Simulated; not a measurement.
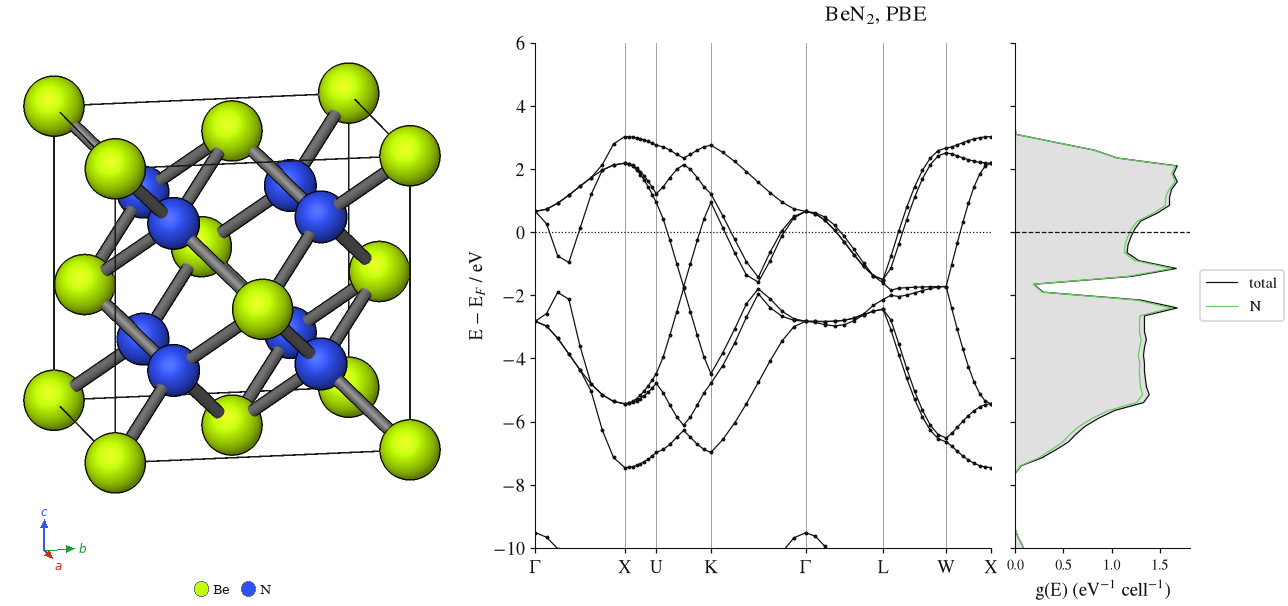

The picture comes from a calculation with the program.

Band structure and density of states, beside the structure. Energies are counted from the Fermi level. The path runs straight from each named point to the next. The partial curves are projected on Löwdin-orthogonalised atomic shells.

Input of the run:

```
crystal:
  lattice:
    - [0.0, 2.295099, 2.295099]
    - [2.295099, 0.0, 2.295099]
    - [2.295099, 2.295099, 0.0]
  atoms:
    - { symbol: Be, position: [0.0, 0.0, 0.0] }
    - { symbol: "N", position: [0.25, 0.25, 0.25] }
    - { symbol: "N", position: [0.75, 0.75, 0.75] }
  symmetry: { tolerance: 0.0003 }
kpoints:
  mp_grid: { grid: [13, 13, 13], shift: [0, 0, 0] }
  band_path:
    path:
      - [0.0, 0.0, 0.0]
      - [0.5, 0.0, 0.5]
      - [0.625, 0.25, 0.625]
      - [0.375, 0.375, 0.75]
      - [0.0, 0.0, 0.0]
      - [0.5, 0.5, 0.5]
      - [0.5, 0.25, 0.75]
      - [0.5, 0.0, 0.5]
    npoints: 8
magnetization:
  spin_polarized: false
scf:
  occupations: { method: fermi_dirac }
  lower_state_search: "off"
  max_iter: 200
hamiltonian:
  pseudopotentials: { kind: paw }
  xc: pbe
basis:
  ecutwfc: 420
  fft_grid_basis: typed
output:
  forces: true
  stress: true
  eigenvalues: true
  bader: true
  populations: true
  elf: true
  write_potential: true
  volumetric_format: npy
  dos:
    e_range: [-12, 8]
    de: 0.05
    projected: { site_lists: { Be: [Be], "N": ["N"] } }
checkpoint:
  read: saved_state
```

Is there a gap at the Fermi level?

A metal: 3 bands cross the Fermi level along this path.

What is the density of states at the Fermi level?

The density of states at the Fermi level is about 1.2 per eV and cell (mean within 0.25 eV), or 0.41 per atom.

Which levels at Γ lie nearest to the Fermi level?

At Γ the nearest levels lie 2.82 eV below and 0.66 eV above the Fermi level.

What carries the states at the Fermi level?

By projected weight, the states within 0.3 eV of the Fermi level are N almost alone.

The structure was built from a prototype or by substitution, so it need not be a known phase. The cell is at −17 GPa in this functional.

Run time: the run behind this (3 atoms in its input) took 14 s (wall time) on one thread (processor not recorded). The program was a development build.
